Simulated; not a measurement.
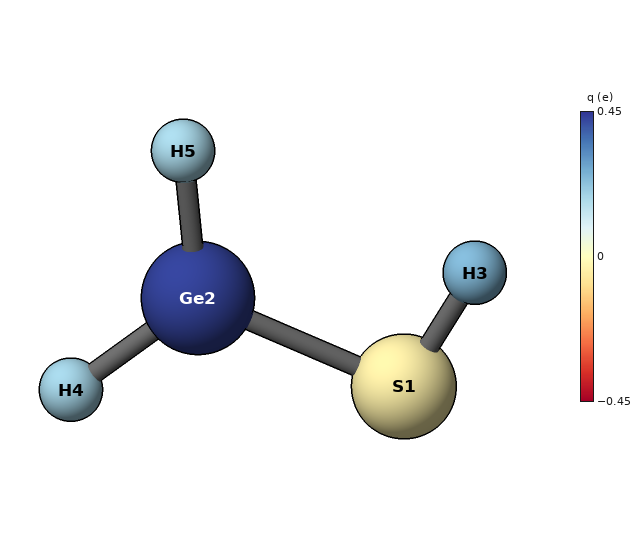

Atoms are coloured by their Mulliken charges. State: charge +1, singlet. The geometry was computed by an optimisation with PBE0-D4/def2-TZVP. No frequency run is at hand to confirm it as a minimum. Method: RKS PBE0-D4/def2-TZVP.

Which atom carries the highest charge (most positive or least negative)?

Ge2 (0.43 e).

And the lowest?

S1 (−0.04 e).

Give the Mulliken charges atom by atom.

| atom | value (e) |
| --- | --- |
| S1 | −0.04 |
| Ge2 | 0.43 |
| H3 | 0.24 |
| H4 | 0.19 |
| H5 | 0.18 |

Mulliken values depend strongly on the basis set and can even reverse the polarity of a bond.

Cost: the PBE0-D4/def2-TZVP relaxation behind this (5 atoms in its input) needed 9.5 s of wall time on 2 threads of Arm Neoverse V1. The host was shared with other jobs. The program was a development build.
